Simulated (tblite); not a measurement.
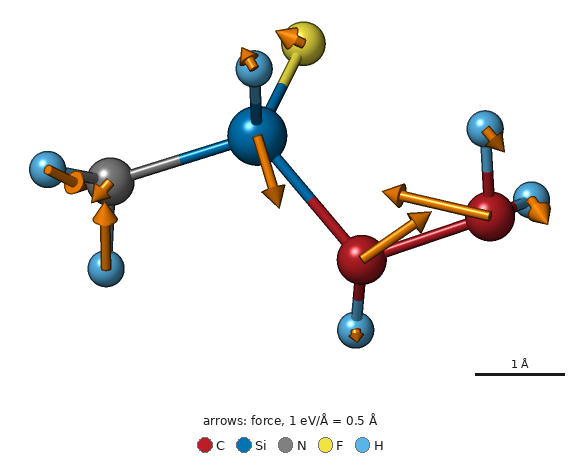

Starting geometry of C$_{2}$H$_{6}$FNSi (charge −1, multiplicity 2) with the computed forces as orange arrows. The picture is a ball-and-stick view, seen at a tilt.

Method: GFN2-xTB geometry optimisation, gas phase in tblite. 

Question: Is this structure relaxed? If not, where do the atoms go?

Answer: It isn't relaxed: the largest force vector, on a C atom, is 2.64 eV/Å. The final displacements follow the starting forces only in part (cosine between the two patterns 0.32). The atom that moves furthest after the best rigid fit is an H atom (1.16 Å). Largest moves by element: H 1.16 Å, F 0.69 Å, C 0.43 Å, Si 0.20 Å, N 0.01 Å. Some distances before and after: C–C 1.532 → 1.403 Å, H–Si 1.467 → 1.512 Å, H–N 1.052 → 1.010 Å, C–H 1.117 → 1.080 Å. Bond angles that change, for instance: C–Si–H 107.2° → 131.9°, C–C–Si 112.0° → 126.8°, F–Si–H 108.1° → 93.9°. Among other motions, groups turn about N–Si by about 20°. Over 107 geometry steps the energy falls by 28.6 kcal/mol.

Cost: the GFN2-xTB geometry optimisation behind this (11 atoms in its input) took 0.82 s of wall time on one thread of Arm Neoverse N1, with a peak memory of 0.18 GiB. The host was shared with other jobs, which can slow a run.
